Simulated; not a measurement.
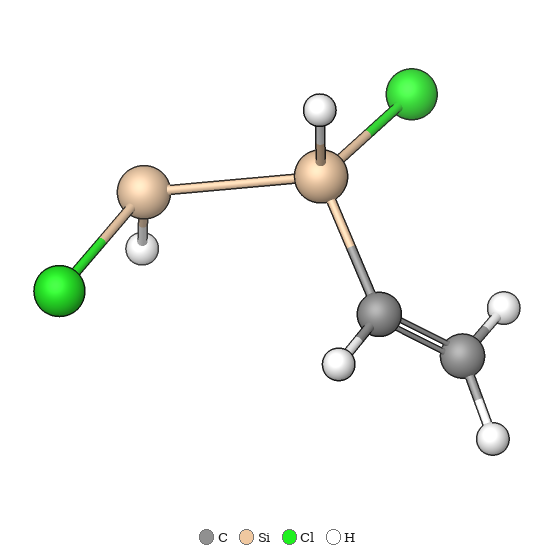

State: neutral, doublet. The geometry was computed by an optimisation with PBE-D4/def2-SVP. No frequency run is at hand to confirm it as a minimum.

Draw it as a skeletal formula.

SMILES: C=C[Si@@H](Cl)[SiH]Cl

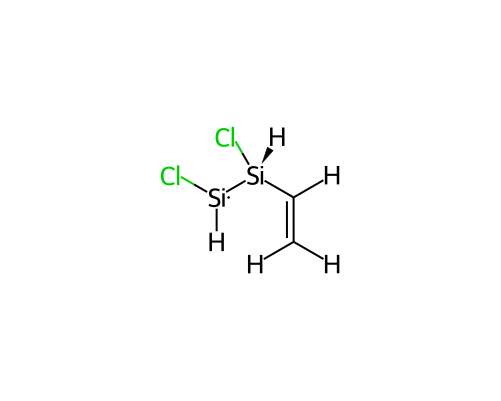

Cost: the calculation behind this (11 atoms in its input) took 9.5 s of wall time on one NVIDIA H100 GPU, with 3 threads (processor not recorded). The GPU was shared, so the time is rough. The program was a development build.
